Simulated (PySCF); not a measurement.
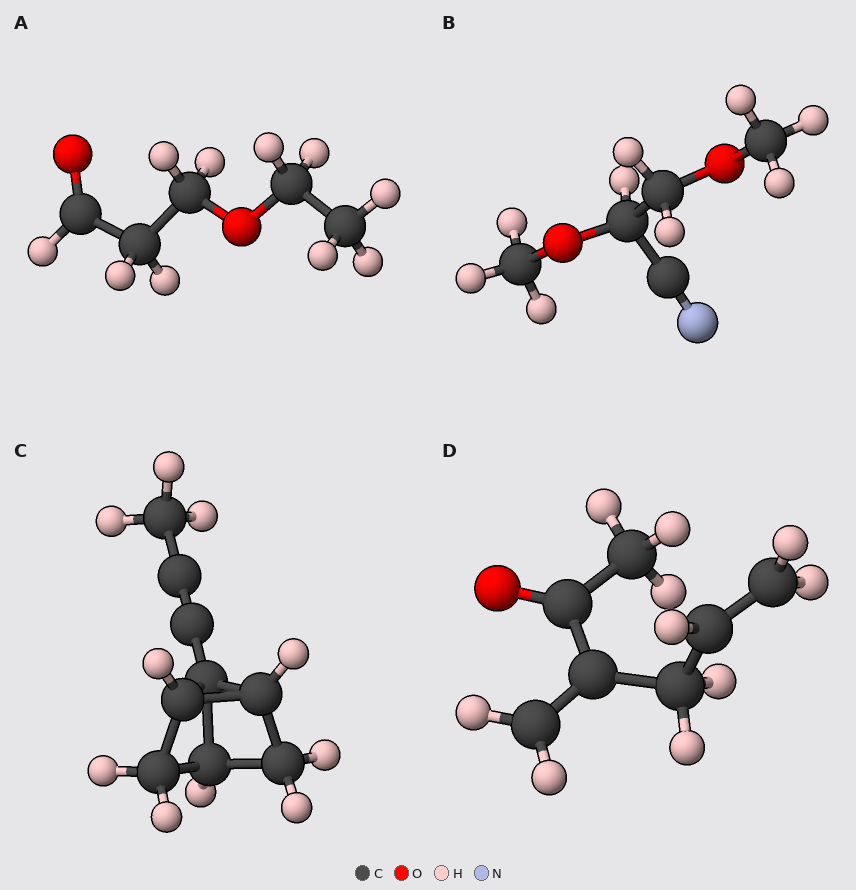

(Drawn from a calculation with PySCF.)

```xyz
18
charge 0, multiplicity 1
C     2.1262    1.5891    0.9173
C     1.8346    0.3950    0.3997
C     0.9299    0.1496   -0.7747
C    -0.1451   -0.8706   -0.4870
C    -0.0978   -2.1203   -0.9665
C    -1.3239   -0.5139    0.3861
C    -1.5186    0.9349    0.7519
O    -2.1005   -1.3636    0.7608
H     1.6976    2.5096    0.5067
H     2.8079    1.6930    1.7652
H     2.2826   -0.5042    0.8402
H     1.5397   -0.2259   -1.6138
H     0.4926    1.1036   -1.1104
H    -0.8876   -2.8299   -0.7066
H     0.7152   -2.4547   -1.6163
H    -2.4182    1.0273    1.3719
H    -1.6306    1.5502   -0.1550
H    -0.6431    1.3194    1.2966
```

> Which picture belongs to the input above?

D. The file holds C7H10O, `C=CCC(=C)C(C)=O`.

Cost: 4 timed runs behind this (inputs of 17 to 19 atoms) needed 1.9 to 2.9 min of wall time each, on one thread (processor not recorded).
